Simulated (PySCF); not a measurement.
## Electronic structure of BH7O2Si3 (SMILES B1O[SiH2][SiH2]O[SiH2]1) in real space

Input file:

```
{"job": {"kind": "nmr", "xc": "PBE0", "basis": "pcSseg-1"}, "charge": 0, "multiplicity": 1}
B      0.668721    -1.676348    -0.300565
O     -0.590729    -1.540910     0.088143
Si    -1.726281    -0.419219     0.489826
Si    -0.662438     1.623162     0.327985
O      0.835079     1.222775    -0.171043
Si     1.787021    -0.066577    -0.568550
H      1.036673    -2.791943    -0.459222
H     -2.127404    -0.897033     1.819717
H     -2.777035    -0.732730    -0.487582
H     -0.444759     2.356137     1.582074
H     -1.161465     2.537437    -0.707421
H      2.206514     0.261073    -1.940410
H      2.951714     0.124663     0.309319
```

Command:

```sh
OMP_NUM_THREADS=1 python probes_run.py task.json out
```

Geometry: GFN2-xTB.

All numbers below come from PySCF, PBE0/pcSseg-1, SCF density, gas phase, non-relativistic.

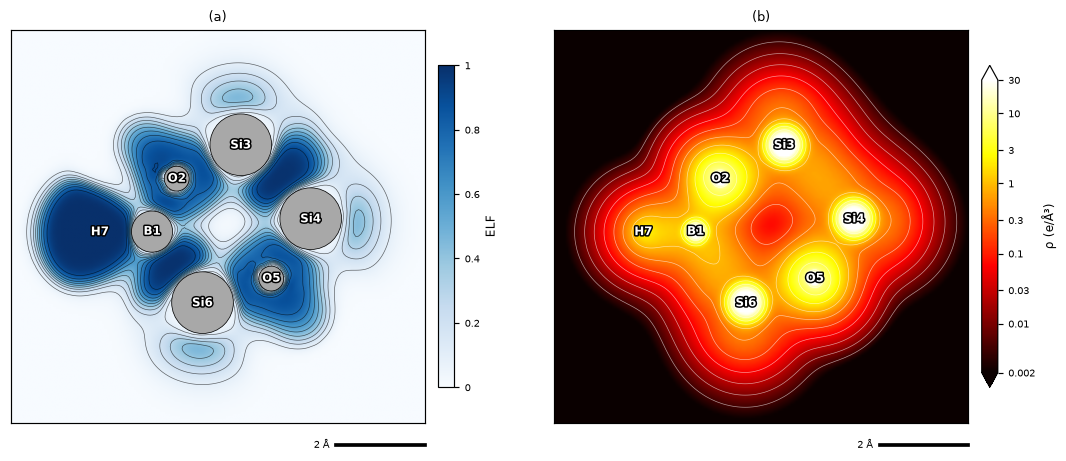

Figure 1. (a) electron localisation function; (b) electron density on the plane of atoms Si3, Si4 and O5. Grey discs cover the atomic cores in the ELF map.

Question: Read the bonding off the picture.

Answer:
- The section cuts through B, O, Si and H sites.
- B–O (1.33 Å): ρ at the midpoint is about 2.2 e/Å³; the ELF peaks at about 0.90 between the atoms: a short, strongly polar bond.
- Si–O (1.63 Å): the density is about 1.1 e/Å³ at the midpoint; the ELF peaks at about 0.85 between the atoms; a shared but strongly polarised pair.
- Si–B (1.98 Å): ρ is about 0.86 e/Å³ halfway; the ELF peaks at about 1 between the atoms (localised, covalent bonding).
- Si–Si (2.31 Å): ρ is about 0.7 e/Å³ halfway; the ELF peaks at about 1 between the atoms: a covalent bond.
- B–H (1.19 Å): ρ is about 1.3 e/Å³ halfway; the ELF climbs to about 1 towards the hydrogen, as it does in any bond to H: a covalent bond by its length.
- The ELF also peaks beside O5 and O2, away from the bonds: lone-pair regions.

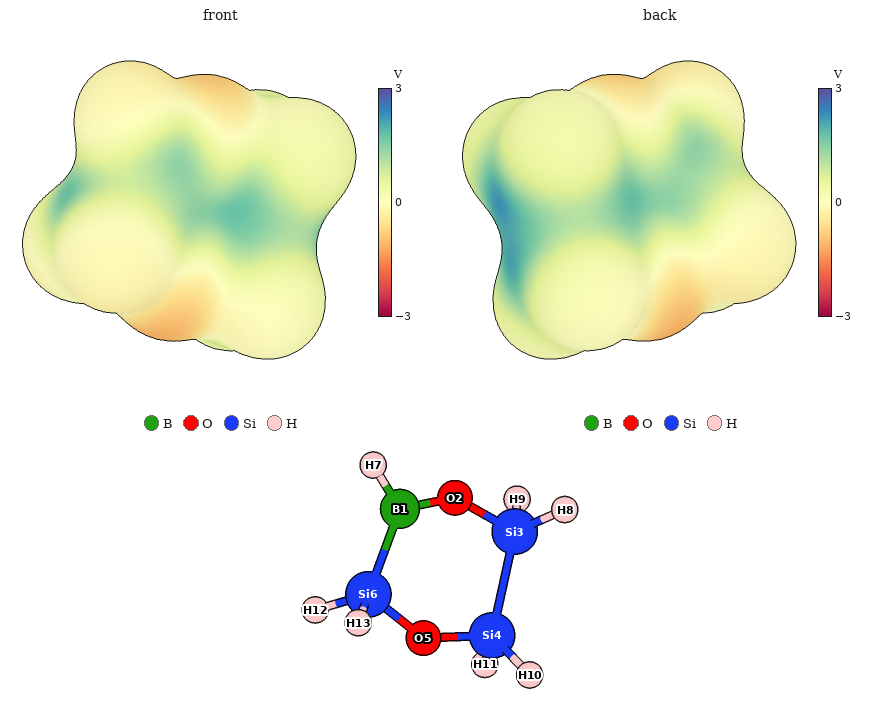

Figure 2. The electrostatic potential painted on the density surface at 0.002 e/bohr³, seen from the front and from behind; red is negative and blue positive. The bare structure is drawn below in the same view.

Question: Where is the surface potential most negative and most positive?

Answer: The most negative region (about −1.1 V) lies over O5, the most positive (about +2.1 V) over Si3 and Si4. O5 is a likely acceptor of a hydrogen bond.

Question: What dipole moment does the calculation give?

Answer: Its dipole moment is 1.52 D.

Run time: the PBE0/pcSseg-1 NMR shielding run behind this (13 atoms in its input) took 41 s of wall time on one thread of Arm Neoverse N1, with a peak memory of 0.73 GiB. The host was shared, so the time is rough.
